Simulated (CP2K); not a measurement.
# PM6 run of SnF4 (SMILES [F][Sn]([F])([F])[F])

What is the vertical singlet–triplet gap of SnF4 at PM6? 

The results are computed with CP2K 2026.2.

12 further runs of the same task are left out: 6 that didn't finish, 6 set aside as unsound or not needed. Runs told in other sessions of the task aren't counted.

## Step 1: Starting point

SnF4: 5 atoms, total charge 0, spin state singlet. SMILES: `[F][Sn]([F])([F])[F]`. Geometry: relaxed at PBE0-D4/def2-TZVP.

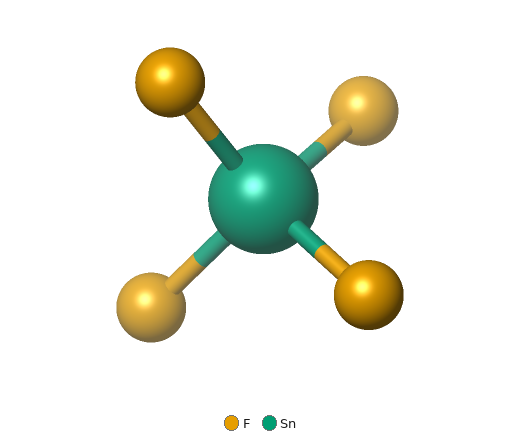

The structure, seen from a chosen angle (fluorine amber, tin teal).

## Step 2: The energy at PM6

Contents of molecule.xyz:

```xyz
5

F      0.130300    -0.871400     1.656700
Sn     0.009900    -0.014700    -0.008300
F     -1.285400     1.340000     0.078100
F     -0.477600    -1.263800    -1.320800
F      1.672500     0.736200    -0.447200
```

Contents of run.inp:

```
&GLOBAL
 PROJECT_NAME run
 RUN_TYPE ENERGY
 PRINT_LEVEL MEDIUM
&END

&FORCE_EVAL
 METHOD QUICKSTEP
 &DFT
  CHARGE 0
  MULTIPLICITY 1
  &QS
   METHOD PM6
   EPS_DEFAULT 1.0E-10
   &SE
    &COULOMB
     CUTOFF [angstrom] 50
     RC_RANGE [angstrom] 0
    &END
    &EXCHANGE
     CUTOFF [angstrom] 50
     RC_RANGE [angstrom] 0
    &END
   &END
  &END
  &POISSON
   PERIODIC NONE
   POISSON_SOLVER ANALYTIC
  &END
  &SCF
   SCF_GUESS ATOMIC
   EPS_SCF 1.0E-07
   MAX_SCF 150
   ADDED_MOS 2
   &DIAGONALIZATION
    ALGORITHM STANDARD
   &END
   &MIXING
    METHOD DIRECT_P_MIXING
    ALPHA 0.4
   &END
  &END
  &PRINT
   &MOMENTS
    PERIODIC F
    REFERENCE COM
    MAX_MOMENT 1
   &END
   &MO ON
    ENERGIES T
    OCCUPATION_NUMBERS T
    NDIGITS 6
    &EACH
     QS_SCF 0
    &END
    ADD_LAST NUMERIC
   &END
   &HIRSHFELD OFF
   &END
  &END
 &END
 &SUBSYS
  &CELL
   ABC [angstrom] 13 12.6 13
   PERIODIC NONE
  &END
  &TOPOLOGY
   COORD_FILE_NAME molecule.xyz
   COORD_FILE_FORMAT XYZ
   &CENTER_COORDINATES
   &END
  &END
 &END
&END
```

Started as:

```bash
$ OMP_NUM_THREADS=1 cp2k.psmp -i run.inp > run.out 2>&1
```

The log of the run:

```text
CP2K| version string:                                       CP2K version 2026.2
[...]
 GLOBAL| Method name                                                        CP2K
[...]
 GLOBAL| Run type                                                         ENERGY
[...]
                             - Atoms:                                          5
[...]
                             - Spherical basis functions:                     20
[...]
 Number of electrons:                                                         32
[...]
     1 P_Mix/Diag. 0.40E+00    0.0     0.83786634       -68.7203078884 -6.87E+01
[...]
    14 DIIS/Diag.  0.19E-07    0.0     0.00000003       -72.0633390662 -5.97E-13
  *** SCF run converged in    14 steps ***
  Core-core repulsion energy [eV]:                           1988.42868296221422
  Core Hamiltonian energy [eV]:                             -3383.41684967970014
  Two-electron integral energy [eV]:                        -1131.91002919353105
  Electronic energy [eV]:                                   -3949.37186427646566
  Total energy [eV]:                                        -1960.94318131425166
  Atomic reference energy [eV]:                              1950.37722903474946
  Heat of formation [kcal/mol]:                              -243.65666723589445
[...]
 SE_DIPOLE| Moment [Debye]          0.00064874      -0.00062440       0.00000603
 SE_DIPOLE| Derivative [a.u.]       0.00000000       0.00000000       0.00000000
 ENERGY| Total FORCE_EVAL ( QS ) energy [hartree]            -72.063339066152750
[...]
```

Wall time 0.26 s (1 thread of Arm Neoverse V1, shared host).

## Step 3: The triplet at the same level

molecule.xyz is that of step 2.

Contents of gas.inp:

```
&GLOBAL
  PROJECT gas
  RUN_TYPE ENERGY
  PRINT_LEVEL MEDIUM
&END GLOBAL

&FORCE_EVAL
  METHOD Quickstep
  &DFT
    CHARGE 0
    MULTIPLICITY 3
    SPIN_POLARIZED T
    &QS
      METHOD PM6
      EPS_DEFAULT 1.0E-10
      &SE
        &COULOMB
          CUTOFF [angstrom] 50
          RC_RANGE [angstrom] 0
        &END COULOMB
        &EXCHANGE
          CUTOFF [angstrom] 50
          RC_RANGE [angstrom] 0
        &END EXCHANGE
      &END SE
    &END QS
    # isolated system
    &POISSON
      PERIODIC NONE
      POISSON_SOLVER ANALYTIC
    &END POISSON
    &SCF
      SCF_GUESS ATOMIC
      EPS_SCF 1.0E-07
      MAX_SCF 40
      &OT ON
        MINIMIZER CG
        PRECONDITIONER FULL_SINGLE_INVERSE
      &END OT
      &OUTER_SCF
        EPS_SCF 1.0E-07
        MAX_SCF 10
      &END OUTER_SCF
    &END SCF
    # extra output
    &PRINT
      &MOMENTS
        PERIODIC F
        REFERENCE COM
        MAX_MOMENT 1
      &END MOMENTS
      &MO_CUBES
        NLUMO 3
        NHOMO -1
        WRITE_CUBE F
      &END MO_CUBES
      &HIRSHFELD OFF
      &END HIRSHFELD
    &END PRINT
  &END DFT
  &SUBSYS
    # box in angstrom
    &CELL
      ABC [angstrom] 13 12.6 13
      PERIODIC NONE
    &END CELL
    &TOPOLOGY
      COORD_FILE_NAME molecule.xyz
      COORD_FILE_FORMAT XYZ
      &CENTER_COORDINATES
      &END CENTER_COORDINATES
    &END TOPOLOGY
  &END SUBSYS
&END FORCE_EVAL
```

Started as:

```bash
$ OMP_NUM_THREADS=1 cp2k.psmp -i gas.inp > gas.out 2>&1
```

The log of the run:

```text
CP2K| version string:                                       CP2K version 2026.2
[...]
 GLOBAL| Method name                                                        CP2K
[...]
 GLOBAL| Run type                                                         ENERGY
[...]
                             - Atoms:                                          5
[...]
                             - Spherical basis functions:                     20
[...]
 Number of electrons:                                                         17
[...]
     1 OT CG       0.80E-01    0.0     0.18205704       -68.6054183737 -6.86E+01
[...]
     4 OT CG       0.20E+00    0.0     0.00000009       -71.8399909791 -5.94E-12
  *** SCF run converged in     4 steps ***
  Core-core repulsion energy [eV]:                           1988.42868296221422
  Core Hamiltonian energy [eV]:                             -3338.14379610910873
  Two-electron integral energy [eV]:                        -1210.30091527487730
  Electronic energy [eV]:                                   -3943.29425374654738
  Total energy [eV]:                                        -1954.86557078433316
  Atomic reference energy [eV]:                              1950.37722903474946
  Heat of formation [kcal/mol]:                              -103.50362780275567
[...]
 SE_DIPOLE| Moment [Debye]          1.11353036       3.17351125       3.41644771
 SE_DIPOLE| Derivative [a.u.]       0.00000000       0.00000000       0.00000000
 *** WARNING in qs_scf_post_se.F:140 :: Printing of MO cube files not ***
 *** implemented for Semi-Empirical method.                           ***
 ENERGY| Total FORCE_EVAL ( QS ) energy [hartree]            -71.839990979118426
[...]
```

Run time: 3.3 s. Hardware: 1 thread of Arm Neoverse V1, shared host.

## Step 4: Summary of results

At PM6:

| quantity | value |
| --- | --- |
| singlet: total energy | -72.06334 Eh |
| singlet: dipole moment | 0.00 D |
| singlet: HOMO energy | -14.64 eV |
| singlet: LUMO energy | -2.05 eV |
| singlet: HOMO–LUMO gap | 12.59 eV |
| singlet: heat of formation | -243.7 kcal/mol |
| triplet: total energy | -71.83999 Eh |
| triplet: dipole moment | 4.79 D |
| triplet: heat of formation | -103.5 kcal/mol |
| vertical energy of the triplet above the singlet | 6.078 eV |

What this shows: At this shape the triplet lies 6.08 eV (140 kcal/mol) above the singlet.
